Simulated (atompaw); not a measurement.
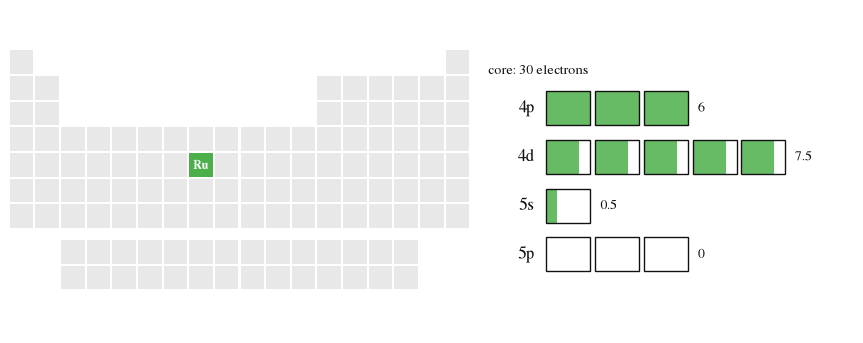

*Left, the place of ruthenium in the periodic table; right, the valence shells of the reference configuration: a box for each of the 2l + 1 orbitals, shaded by the share of the shell that is filled, with the electron count at the right.*

**Pseudopotential generation, with input and output: Ru**

- system: ruthenium (Ru, Z = 44), core [Ar] 3d10 4s2, reference valence 4p6 4d7.5 5s0.5 5p0, valence charge 14.
- method: PAW (atompaw) potential, PBE, scalar-relativistic, made with atompaw 4.2.0.5

## The input
```
Ru 44
GGA-PBE scalarrelativistic loggrid 1500 logderivrange -5 5 251
5 5 4 0 0 0
5 0 0.5
5 1 0
4 2 7.5
0 0 0
c
c
c
c
v
c
c
v
v
c
v
2
2.45 2.05 2.40 1.55
y
2.8
n
n
y
0.6
n
custom polynom vanderbiltortho sinc
3 0 vpsmatchnc
2.45
2.20
2.00
2.45
2.00
2.00
```

The lines that ask for output files, and the closing END, are left off the end of the input.

Hardware: 1 CPU thread, shared host.

Run as:
```bash
atompaw < Ru.input > Ru.log
```

## The program's output
```
 Completed calculations for Ru (AE)

 Exchange-correlation type: GGA, Perdew-Burke-Ernzerhof

 Radial integration grid is logarithmic
 r0 =   1.9588811E-04 h =   8.6190767E-03   n =      1500 rmax =   8.0000000E+01

 Scalar relativistic calculation

 AEatom converged in  32 iterations
   nz     =  44.00
   delta  =       2.894487929235E-17

 All Electron Orbital energies:
  n  l      occupancy      energy
  1  0      2.0000000E+00 -1.6122761E+03
  2  0      2.0000000E+00 -2.3171182E+02
  3  0      2.0000000E+00 -4.0710722E+01
  4  0      2.0000000E+00 -5.5051965E+00
  5  0      5.0000000E-01 -2.7923317E-01
  2  1      6.0000000E+00 -2.0750836E+02
  3  1      6.0000000E+00 -3.2756559E+01
  4  1      6.0000000E+00 -3.3079860E+00
  5  1      0.0000000E+00 -5.1996978E-02
  3  2      1.0000000E+01 -1.9959423E+01
  4  2      7.5000000E+00 -3.0251022E-01

 Total energy
   Total                    :    -9061.52859845718558

 ---
 Completed calculations for Ru (SC)

 Exchange-correlation type: GGA, Perdew-Burke-Ernzerhof

 Radial integration grid is logarithmic
 r0 =   1.9588811E-04 h =   8.6190767E-03   n =      1500 rmax =   8.0000000E+01

 Scalar relativistic calculation

 SCatom converged in   4 iterations
   nz     =  44.00
   delta  =       3.364878698732E-16

 Valence Electron Orbital energies:
  n  l      occupancy      energy
   5  0      5.0000000E-01 -2.7923317E-01
   4  1      6.0000000E+00 -3.3079860E+00
   5  1      0.0000000E+00 -5.1996978E-02
   4  2      7.5000000E+00 -3.0251022E-01

 Total energy
   Total                    :    -9061.52859847520085
   Valence                  :     -381.64064456949558

 PAW parameters:
       lmax =            2
         rc =    2.4592155847298369
        irc =         1096
   rc_shape =    2.0520227516439946
    rc_vloc =    2.4171831935594486
    rc_core =    1.5573493486475887
   Vloc: VPS match (norm-conservation) with l= 3;e=   0.0000E+00
   Projector type: polynomial pseudization + Vanderbilt ortho.
   Sinc^2 compensation charge shape zeroed at   2.0520E+00

 Number of basis functions     6
 No.   n  nodes  l      Energy         Cp coeff         Occ
  1    5    4    0   -0.2792332E+00  0.5885661E+02  0.5000000E+00
  2  999    5    0    0.2800000E+01  0.4858759E-01  0.0000000E+00
  3    4    2    1   -0.3307986E+01  0.7798798E+00  0.6000000E+01
  4    5    3    1   -0.5199698E-01  0.1993744E+02  0.0000000E+00
  5    4    1    2   -0.3025102E+00 -0.1685207E+01  0.7500000E+01
  6  999    2    2    0.6000000E+00  0.2132073E+00  0.0000000E+00

 Eigenvalues of overlap operator (in the basis of projectors):
    1        1.30295370E-02
    2        4.39352629E-01
    3        1.06477942E+00
    4        4.29485756E+02
    5        8.08738609E+02
    6        8.46790942E+03

 Orbital leakage outside PAW augmentation regions
   orb  is_core?  %out_of_sphere
   1 0    T           0.00
   2 0    T           0.00
   3 0    T           0.00
   4 0    T           0.17
   5 0    F          77.12
   2 1    T           0.00
   3 1    T           0.00
   4 1    F           0.78
   5 1    F          95.04
   3 2    T           0.00
   4 2    F          17.59

 Summary of PAW energies
   Total valence energy     :   -381.64064630910110
   Smooth energy            :     19.05179177342686
   One center               :   -400.69243808252799
   Smooth kinetic           :     33.62619127105694
   Vloc energy              :    -15.60900731779330
   Smooth exch-corr         :    -11.69273690720926
   One-center xc            :   -255.20420639506941
```

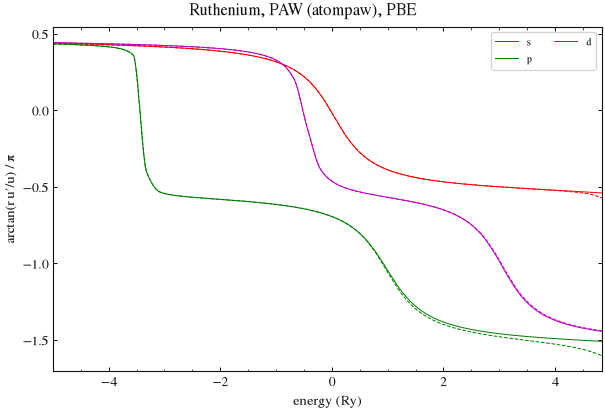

*Unwrapped phase arctan(r u′/u) in units of π against energy, all-electron (solid) and pseudo (dashed); the pseudo phase is matched to the all-electron one at the reference energy. Here u = r R(r). A near-vertical step is a level narrower than the spacing of the points behind the curves.*

- Range over which the phases agree within 0.05 rad: s: up to about 4.7 Ry; p: up to about 1.2 Ry; d: over the whole range drawn.
- Ghost states: the plot shows none: the two phases stay within 0.30 rad of each other in all channels drawn. The separate test gives: ghost state below the valence levels: s at -152.1 eV. The bound ghosts lie below the range of the plot.

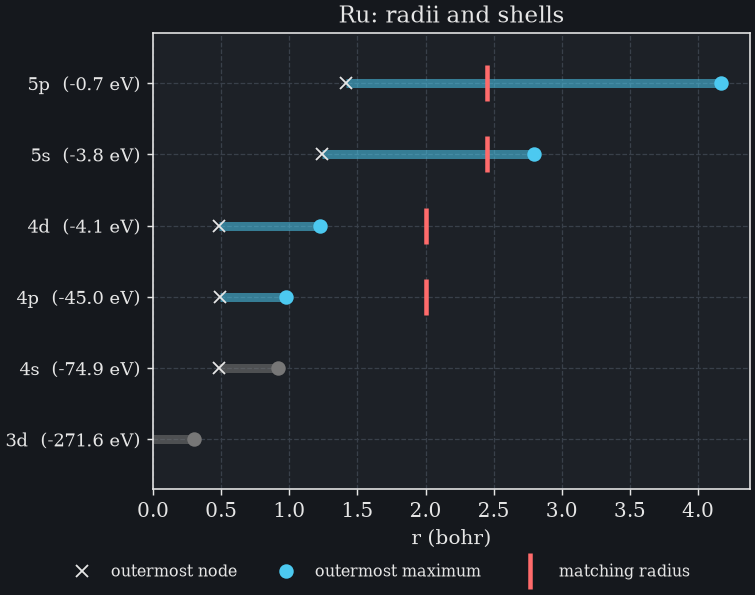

*Outer shells of the all-electron reference atom: each bar runs from the outermost node (or the nucleus) to the outermost maximum of u(r); the tick is the radius chosen for the pseudo-wave. Shells without a tick have no pseudo-wave of their own. Levels, nodes and maxima are from ld1.x, scalar-relativistic.*

- Radii against the shells: 4p: 2.00 bohr, outside the maximum; 4d: 2.00 bohr, outside the maximum; 5s: 2.45 bohr, between node and maximum; 5p: 2.45 bohr, between node and maximum.

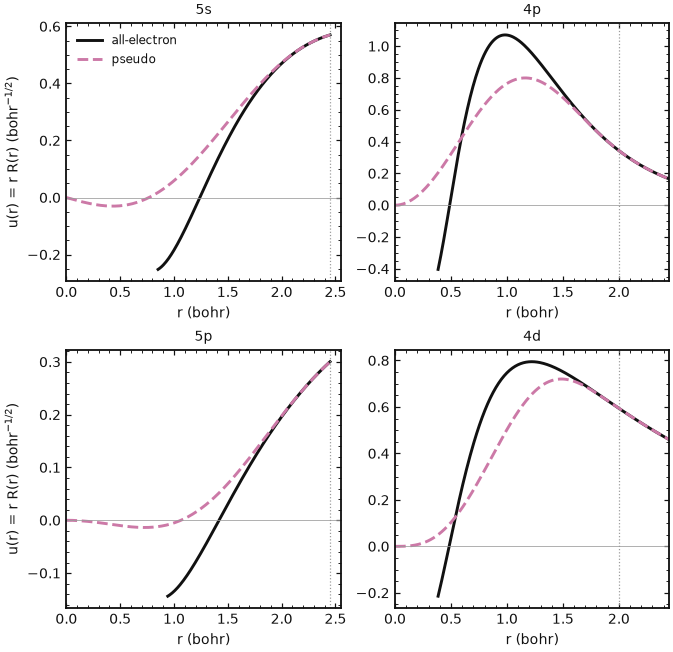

*Partial waves u(r) = r R(r), all-electron (solid) and pseudo (dashed). Dotted lines mark the matching radii. The innermost oscillations of some all-electron curves aren't drawn.*

Pseudo-waves: 5s has a node at about 0.8 bohr; 4p has no node; 5p has a node at about 1.1 bohr; 4d has no node. A node in 5p is allowed, since a lower shell of the same l is also in the valence. The node in 5s is a flaw: the lowest valence state of a channel should be nodeless.

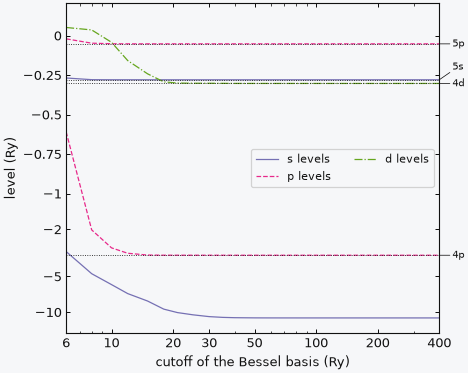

*The pseudo-atom Hamiltonian at the reference potential is diagonalised in spherical Bessel functions (20 bohr box) up to the cutoff. Curves: the lowest levels of each channel that holds a bound state. Dotted lines: the all-electron valence levels.*

- Ghost states: ghost state below the valence levels: s at -152.1 eV. A ghost is a state of the pseudo-atom that lies below a valence level of its channel, or is bound in a channel without one, and matches no all-electron valence level; bound levels above the valence ones can be real empty states. In Ry: s -11.18.
- Onset of the ghost: the lowest s curve lies clearly below the lowest valence level of its channel already at the lowest cutoff, 6 Ry, and ends at -11.18 Ry.
- All-electron valence levels: 5s: -0.28 Ry; 4p: -3.3 Ry; 5p: -0.05 Ry; 4d: -0.30 Ry.

## Results in brief

- outcome: generated, with a ghost state
- cutoffs needed: 35 Ry and 50 Ry (the cutoffs, on a coarse ladder, from which the occupation-weighted sum of valence levels, in a spherical-Bessel basis at the reference potential, stays within 10 and 1 mRy of its value at 400 Ry); ghost states and empty shells don't enter this sum
- ghost test: ghost state below the valence levels: s at -152.1 eV (spherical-Bessel basis up to 400 Ry, 20 bohr box)
- lowest eigenvalue of the overlap operator S in a Bessel basis (separate test): 0.63 (p channel)
- overlap eigenvalues printed by atompaw (projector basis): 0.013, 0.439, 1.06, 429, 809, 8.47e+03
- share of each valence orbital outside the PAW sphere: 5s 77 %, 4p 1 %, 5p 95 %, 4d 18 %
- range over which the phases arctan(r u′/u) at the test radius agree within 0.05 rad (a looser test near the poles than one of phase shifts): s: up to about 4.7 Ry; p: up to about 1.2 Ry; d: over the whole range computed
- valence energy, all-electron and PAW: −381.6406 and −381.6406 Ry
- wall time: 3.8 s

## Notes

The potential has a bound ghost state, so it can't be used as it stands.
